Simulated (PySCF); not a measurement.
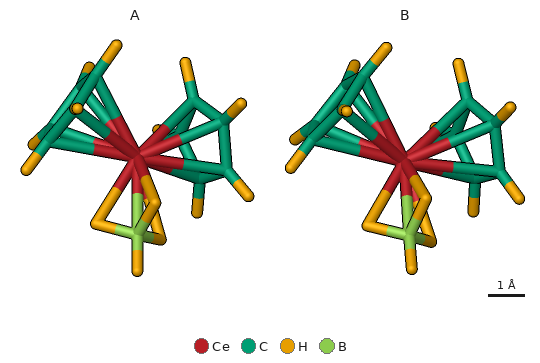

Two geometries of C10H14BCe, drawn at one scale. One is the start of a relaxation, the other its converged end. Style: stick. Shown at a tilt.

These are results of RKS PBE0, Ce lcecp-1-SVP with ECP47, C def2-SVP, H def2-SVP, B def2-SVP; non-relativistic Hamiltonian with scalar-relativistic core potentials; density fitting (PySCF), not measurements. 

Q: Which geometry has the lower energy?

A: Structure B is the relaxed one. An H atom moves most after the best rigid fit: 0.28 Å. By element the largest moves are H 0.28 Å, C 0.21 Å, Ce 0.19 Å, B 0.12 Å. Among the contacts that change: C–Ce 2.667 → 2.810 Å, C–Ce 2.667 → 2.781 Å, Ce–H 2.443 → 2.385 Å, B–Ce 2.555 → 2.610 Å. Bond angles that change, for instance: Ce–H–B 80.6° → 85.5°, Ce–B–H 70.6° → 65.7°, H–B–H 109.5° → 105.4°. After 18 geometry steps the energy has fallen by 8.91 kcal/mol. Largest force component: 1.4 eV/Å at the start, 0.0092 eV/Å at the end.

Run time: the PySCF run behind this (26 atoms in its input) took 8 min (wall time) on 4 threads of Arm Neoverse V1. The host was shared, so the time is rough.
